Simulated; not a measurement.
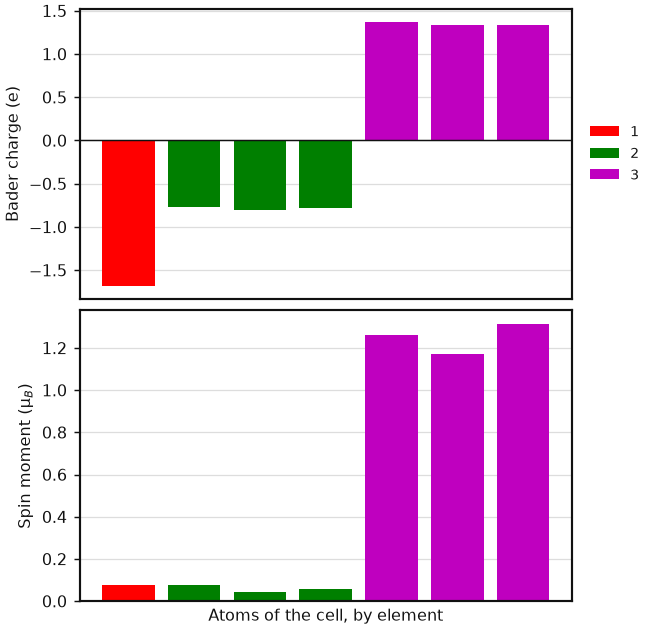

Bader charges of the atoms (positive: electrons lost), with their spin moments below.

The material is Ce₃GaBr₃, space group P1, 7 atoms in the cell, a distorted cell.

Computed with an electronic-structure code: DFT with r2SCAN, PAW plane waves, spin-polarised, 3×3×3 k mesh, Methfessel-Paxton smearing of 0.024 eV.

**Which number is which element?**

1 is Ga; 2 is Br; 3 is Ce. The Bader charges are Ce +1.35 e, Br −0.79 e and Ga −1.69 e.

The run may have settled in a state above the lowest, so this need not be the ground state. The cell is at 6 GPa in this functional.

Timing: the run behind this (7 atoms in its input) took 8.1 min of wall time on one thread (processor not recorded). The program was a development build.
